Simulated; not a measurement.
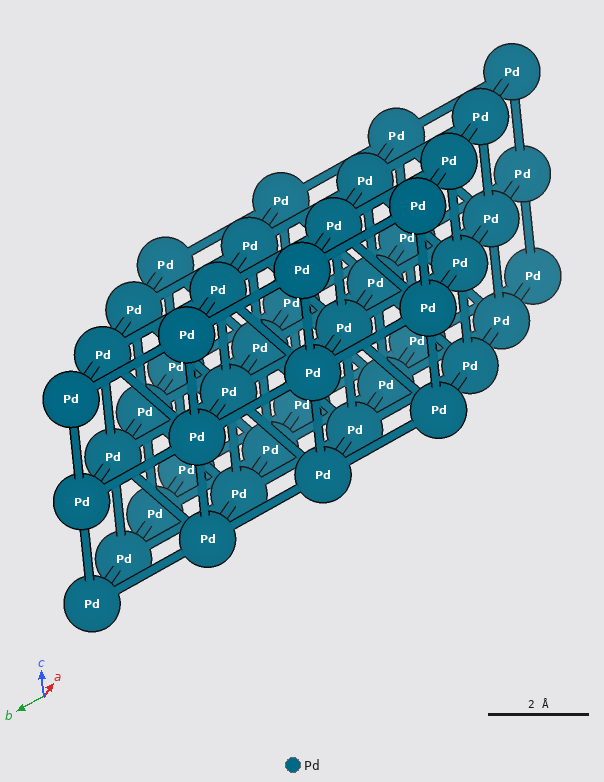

The structure as given in the input (ball-and-stick view of the cell of the calculation, repeated 3 × 3 × 2, seen at an oblique angle).

# Pd: single-point calculation

The run: single-point calculation of Pd (Im-3m, 1 atom in the cell). Method and program: DFT, PBE, all-electron PAW with datasets made for the crystal, scalar-relativistic, no spin polarisation.

Its volume is 0.95 times that of the source entry. It belongs to a series of runs on one base structure; here: volume scaled by 0.95, crystal datasets.

What the program printed
```
hamiltonian.pseudopotentials.datasets: crystal makes datasets for this crystal and solves the spheres of its atoms anew in each pass: cutoff 280.0 eV, the density's 1120.0 eV; recipe ec20ef8f0ae1.33, for an error of 0.50 meV an atom under PBE, 0.5 meV for the cell; an energy difference from a run of another recipe may be off by several times the error for the cell, under r2SCAN by more, where some 0.1 meV an atom stays at smaller errors; Pd in spheres of 1.334 Å, 10 of its electrons in bands, 8 on its site; only band paths and densities of states list, in semicore columns, the levels of the semicore shells that are solved separately: 4s of Pd, 4p of Pd
Engine: dft, aarch64-unknown-linux-gnu
Pseudopotentials: kind: all_electron
Pseudopotential: Pd, paw, valence charge 18, recommended cutoff 280 eV (normal), crystal/all_electron/pbe/scalar/gaussian/Pd, Koelling and Harmon's equation, gaussian nucleus
Functional definition: PBE
  parameter kappa = 0.804
  parameter beta = 0.06672455060314922
  exchange = pbe_x(kappa = kappa, mu = beta*pi^2/3)
  correlation = pbe_c(beta = beta)
Crystal: 1 atoms, lattice volume = 14.696 Å³
Basis set: ecut = 280 eV, 141 PW (Γ), exchange–correlation on 30×30×30 points (8 copies of the dense FFT grid, shifted against one another)
Bands: 9, of which v1, the nominal top of the filled ones, is band 5 counted from 1 (4 counted from 0)
Symmetry: 48 space group operations
Space group: Im-3m (ITA 229), of the structure as read, at distance tolerance 2.4e-5 Å
k-points: 220 of 6859
Non-local potential: Pd, projectors of the file, l = 0: 1, l = 1: 1, l = 2: 2
PAW form: soft (Blöchl's): semilocal exchange-correlation on the pseudo side does not see the compensation charge
PAW one-centre angular grid: Pd, 590 points (default); XC on its mesh's 1865 points in the sphere
Initial density: superposition of atomic densities (neutral atoms: chi_scale 0, normalization atom)
Initial wavefunctions: pseudopotential atomic-orbital guess
Functional: x = pbe(κ = 0.804, μ = 0.2195149727645171), c = pbe(β = 0.06672455060314922)
iter 1 solved again at ethr=1.12e-2 eV; its pass at ethr=1.00e-1 eV (dr2=1.12e0 eV) is discarded
SCF iter   1: F=—  HF=-137306.918982 eV  |F-HF|=—  |Δ(HF+E_count)|=         —  Δρ=9.08e-2  dr2=1.14e0  ethr=1.12e-2  ⟨swp⟩=2.1  Hψ=11752  notcnv=0
preconditioner: auto → none  [metal: Δε(μ)=0.008 eV  Ē_g=13.717 eV  σ=0.080 eV  W_gap=0.03  n_scr=0 (ndim 8)  ℏωp=30.6 eV  f_vac=0.000  D(μ)=1.32/eV (n_scr^D=12)]
iter 2 solved again at ethr=6.60e-4 eV; its pass at ethr=1.12e-2 eV (dr2=6.60e-2 eV) is discarded
SCF iter   2: F=—  HF=-137306.662329 eV  |F-HF|=—  |Δ(HF+E_count)|=   2.57e-1  Δρ=2.44e-2  dr2=6.65e-2  ethr=6.60e-4  ⟨swp⟩=2.1  Hψ=9625  notcnv=0  defer=1
SCF iter   3: F=—  HF=-137306.627529 eV  |F-HF|=—  |Δ(HF+E_count)|=   3.48e-2  Δρ=7.22e-3  dr2=5.93e-3  ethr=6.60e-4  ⟨swp⟩=3.0  Hψ=4969  notcnv=0
SCF iter   4: F=—  HF=-137306.624794 eV  |F-HF|=—  |Δ(HF+E_count)|=   2.74e-3  Δρ=1.22e-3  dr2=7.64e-5  ethr=5.93e-5  ⟨swp⟩=2.0  Hψ=3161  notcnv=0
SCF iter   5: F=—  HF=-137306.625378 eV  |F-HF|=—  |Δ(HF+E_count)|=   5.84e-4  Δρ=2.24e-4  dr2=3.33e-6  ethr=7.64e-7  ⟨swp⟩=3.0  Hψ=3656  notcnv=0
SCF iter   6: F=—  HF=-137306.625377 eV  |F-HF|=—  |Δ(HF+E_count)|=   1.73e-6  Δρ=4.53e-5  dr2=8.06e-8  ethr=3.33e-8  ⟨swp⟩=2.4  Hψ=4841  notcnv=0
SCF iter   7: F=-137306.625377 eV  HF=-137306.625377 eV  |F-HF|=6.40e-10  |Δ(HF+E_count)|=   1.11e-7  Δρ=3.00e-6  dr2=3.06e-10  ethr=8.06e-10  ⟨swp⟩=2.9  Hψ=3615  notcnv=0
SCF 1 converged in 7 iterations: F = -137306.625375 eV  dr2 = 3.06e-10
  Residual-converged pass: ⟨swp⟩=3.0  Hψ=3936  notcnv=0  max |occ|·‖R‖ = 3.6e-6 eV (tolerance 3.7e-6 eV)  dr2=3.24e-10  dr2_onsite=6.08e-9  max |Δocc| = 1.4e-9
  greatest PAW one-centre occupation: 0.860 electrons in one spin orbital (limit 2), on the Pd atom at site 0 (counted from 0), in its partial waves of l = 2
```

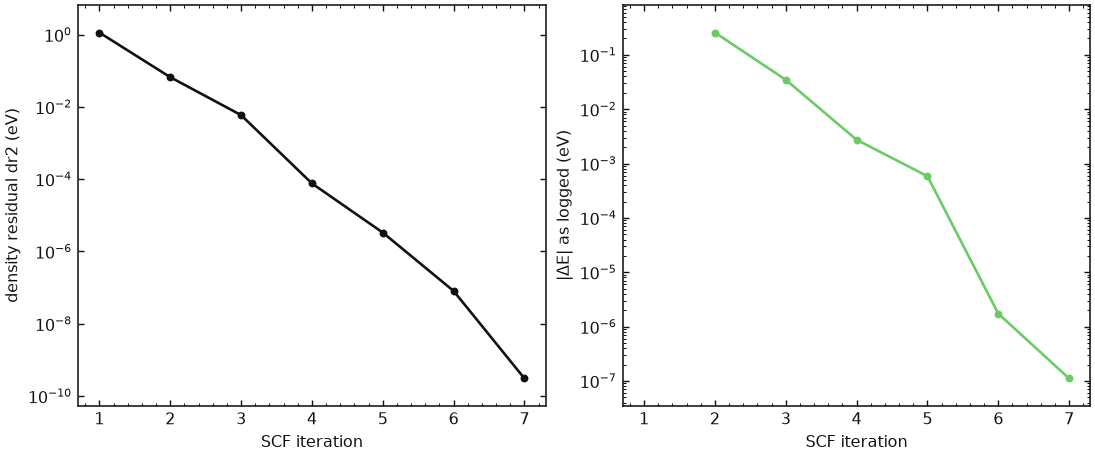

Convergence of the self-consistent field: density residual dr2 and size of the energy change against the SCF iteration. The residual falls at every step.

```
SCF converged after 7 iterations
Free energy (F): -137306.625375 eV
Harris-Foulkes:  -137306.625375 eV  (|F-HF|=6.40e-10)
Internal energy: -137306.598085 eV  (E = F + TS)
E sigma→0 (E₀):  -137306.611730 eV
Entropy (-TS):   -0.027289 eV (-27.289 meV/atom)
Past the cutoff: the bands carry plane waves up to 1.75 times it, of which those up to 1.5 times it add -0.000322 eV an atom, each by itself; the spheres take 0.000397 eV an atom off the energy for waves past 1.75 times it
By the cutoff:   a pressure is off by up to 0.010 GPa (1.2 times the spheres' own share and the shells' term, over an atom's volume, and 0.004 GPa: a bound that held against runs at twice the plane waves)
Past the cutoffs: a stress includes 0.0042 GPa for waves and charges beyond them, in addition to the slope of what the spheres take
In the spheres:  the bands' charges fall short by 6.1e-7 e at most (sound up to 1e-3), those of shells solved beside the bands by 5.3e-7 e (sound up to 5e-4)
Fermi energy:    21.608391 eV
--- Per-component energies (eV) ---
  E_band       = 190.036119
  E_kinetic    = 150.303779
  E_local      = -1334.995959  (includes V_loc(G=0)·N_el)
  E_nonlocal   = 229.276650
  E_hartree    = 734.732296
  E_xc         = -70.402928
  E_vxc        = -81.190129  (∫ρ·V_xc dr)
  E_paw        = -138913.882535  (= ΣΔE_a)
  E_vpaw       = -4892.066660  (= ΣTr[D̂ρ^β])
  E_ewald      = -2750.873164
  E_smearing   = -0.027289  (= −TS)
  E_closure    = 4649.243776  (closes the sum)
  Σ components = -137306.625375   (vs F -137306.625375, Δ=0.00e0)
  The terms above E_closure are by the made datasets' own strengths, without shells solved beside the bands.
--- Forces (eV/Å), atoms counted from 1 ---
  atom   1  Pd     0.00000000    -0.00000000     0.00000000
  max |Σ_I F_I| component: 2.14e-31 eV/Å
--- Stress (GPa, compression-positive) ---
        9.514420      -0.000000       0.000000
        0.000000       9.514420       0.000000
        0.000000      -0.000000       9.514420
  P = ⅓ Tr σ = 9.5144 GPa (95.144 kbar)
  It holds what live shells' own plane waves past their cutoff add
--- Band table (eV; the first three rows and the last of 220) ---
  k-point 0: bands = ["14.4360", "18.6254", "18.6254", "18.6254", "20.6330", "20.6330", "40.7841"]
  k-point 1: bands = ["14.5435", "18.5885", "18.6269", "18.7023", "20.5885", "20.6357", "40.7440"]
  k-point 2: bands = ["14.8553", "18.4830", "18.6288", "18.9288", "20.4785", "20.6445", "40.5150"]
  k-point 219: bands = ["16.3331", "16.3433", "21.7664", "21.7664", "21.8082", "30.5789", "31.0011"]
```

This output came from the following input.

The input
```yaml
crystal:
  lattice:
    - [-1.5430363878, 1.5430363878, 1.5430363878]
    - [1.5430363878, -1.5430363878, 1.5430363878]
    - [1.5430363878, 1.5430363878, -1.5430363878]
  atoms:
    - { symbol: Pd, position: [0.0, 0.0, 0.0] }
kpoints:
  mp_grid: { grid: [19, 19, 19] }
scf:
  occupations: { method: fermi_dirac, width: 0.08 }
hamiltonian:
  xc: pbe
  pseudopotentials: { kind: all_electron, datasets: crystal }
output:
  forces: true
  stress: true
  eigenvalues: true
```

Command:
```bash
dft run input.yaml --threads 1 --pin off --max-ram 2048MiB --backend cpu --events-out ev --progress --plain --runs-dir out
```

Summary

```tsv
quantity	value
outcome	converged
space group (tolerance 0.01 Å)	Im-3m (229)
electrons in bands (core shells apart)	10
free energy	−137306.6254 eV
Fermi energy	21.608 eV
pressure	9.51 GPa
largest force (length of the vector)	under 0.001 eV/Å
hardware	1 thread of Arm Neoverse V1, 24 GiB of memory available, shared host
wall time	8.4 s
peak memory	0.4 GiB
```

Notes

The cell is under a pressure of 9.5 GPa at this level, so it is not at its equilibrium volume.
